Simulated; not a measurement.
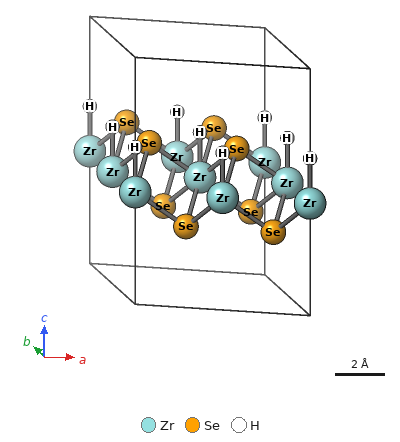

*The structure (ball-and-stick view of the 2 × 2 repeat of the cell, with the vacuum cut short, seen slightly off an axis).*

# ZrHSe$_{2}$: single-point calculation (part 1 of 2)

System: ZrHSe$_{2}$ (slab, 4 atoms in the cell).
Method: DFT, PBE, dispersion d3bj, plane waves, PAW, PAW set soft_1, spin-polarised.

## The input
```yaml
crystal:
  lattice:
    - [3.7546338431, 0.0, 0.0]
    - [-1.8773169215, 3.2516082901, 0.0]
    - [0.0, 0.0, 18.6876060375]
  atoms:
    - { symbol: Zr, position: [0.0, 0.0, 0.2993322423] }
    - { symbol: Se, position: [0.3333333333, 0.6666666667, 0.3846188764] }
    - { symbol: Se, position: [0.6666666667, 0.3333333333, 0.2140456082] }
    - { symbol: H, position: [1.0, 1.0, 0.4015712885], spin: 1.0 }
kpoints:
  mp_grid: { grid: [9, 9, 1] }
hamiltonian:
  xc: pbe
  pseudopotentials: { kind: paw, paw: { folder: soft_1 } }
  dispersion: d3bj
scf:
  occupations: { method: methfessel_paxton, width: 0.005 }
output:
  forces: true
  eigenvalues: true
magnetization:
  spin_polarized: true
efield:
  axis: 3
  dipole_correction: true
  ramp_width: 0.04
```

Machine: 1 thread of Intel Xeon (Sapphire Rapids), 32 GiB of memory available, shared host.

Launch command:
```bash
dft run input.yaml --threads 1 --pin off --max-ram 3072MiB --backend cpu --events-out ev --progress --plain --runs-dir out
```

## Output
```
Engine: dft, x86_64-unknown-linux-gnu
Pseudopotentials: kind: paw
Pseudopotential: Zr, paw, valence charge 12, recommended cutoff 420 eV (normal), [file]
Pseudopotential: Se, paw, valence charge 16, recommended cutoff 420 eV (normal), [file]
Pseudopotential: H, paw, valence charge 1, recommended cutoff 420 eV (normal), [file]
Functional definition: PBE
  parameter kappa = 0.804
  parameter beta = 0.06672455060314922
  exchange = pbe_x(kappa = kappa, mu = beta*pi^2/3)
  correlation = pbe_c(beta = beta)
Crystal: 4 atoms, lattice volume = 228.149 Å³
Basis set: ecut = 420 eV, 4515 PW (Γ), exchange–correlation on 54×54×250 points (8 copies of the dense FFT grid, shifted against one another)
Bands: 28, of which v1, the nominal top of the filled ones, is band 23 counted from 1 (22 counted from 0)
Symmetry: 6 space group operations
k-points: 12 of 81 (time reversal used)
Non-local potential: Zr, projectors of the file, l = 0: 3, l = 1: 2, l = 2: 2, l = 3: 1
Non-local potential: Se, projectors of the file, l = 0: 2, l = 1: 2, l = 2: 3, l = 3: 1
Non-local potential: H, projectors of the file, l = 0: 2, l = 1: 1
PAW form: soft (Blöchl's): semilocal exchange-correlation on the pseudo side does not see the compensation charge
PAW one-centre angular grid: Zr, 590 points (default); XC on 64 Gauss nodes
PAW one-centre angular grid: Se, 590 points (default); XC on 64 Gauss nodes
PAW one-centre angular grid: H, 110 points (default); XC on 64 Gauss nodes
Initial density: superposition of atomic densities (neutral atoms: chi_scale 0, normalization atom)
Starting moments: Σ|m| = 1 μB on 1 of 4 sites
Initial wavefunctions: pseudopotential atomic-orbital guess
Functional: x = pbe(κ = 0.804, μ = 0.2195149727645171), c = pbe(β = 0.06672455060314922)
```
